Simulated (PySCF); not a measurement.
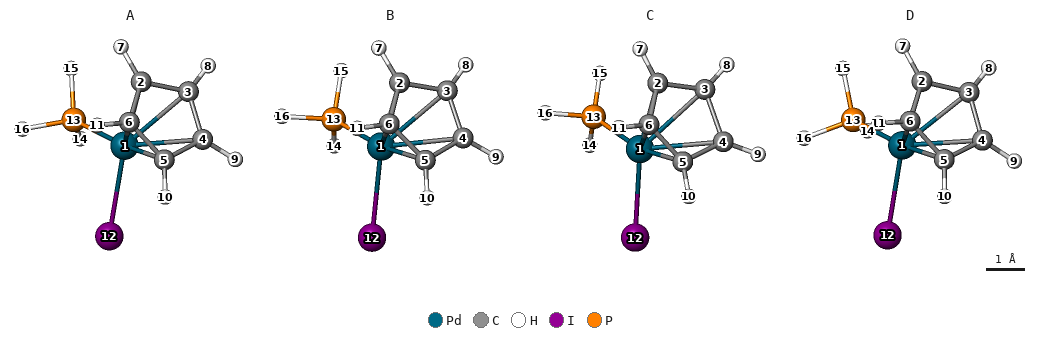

4 geometries from one relaxation of C$_{5}$H$_{8}$IPPd, in shuffled order. A ball-and-stick model, seen from a free direction.

The start comes from GFN2-xTB. Its atoms were then displaced at random by about 0.03 Å.

The calculation used PySCF 2.14.0, density-fitted response routines, PBE0-D3(BJ)/def2-SVP geometry optimisation, gas phase. 

> Order the frames from highest to lowest energy.

C, B, A, D. They are steps 0, 7, 15, 26, at +135.8 kJ/mol, +3.14 kJ/mol, +1.45 kJ/mol relative to the last. The largest move after the best rigid fit is that of H16, 0.72 Å. By element the largest moves are H 0.72 Å, I 0.24 Å, C 0.15 Å, Pd 0.13 Å, P 0.12 Å. Near-neighbour distances that change, for instance: Pd1–C5 2.111 → 2.268 Å, C3–C4 1.533 → 1.386 Å, Pd1–P13 2.360 → 2.225 Å, P13–H15 1.302 → 1.424 Å. Bond angles that change, for instance: Pd1–C4–H9 135.0° → 122.8°, C5–C4–H9 134.6° → 125.3°, Pd1–C2–H7 130.1° → 122.0°. After 26 geometry steps the energy has fallen by 135.8 kJ/mol. Cost: 23 min on 1 thread of Intel(R) Xeon(R) Processor @ 2.50GHz, on a shared host.
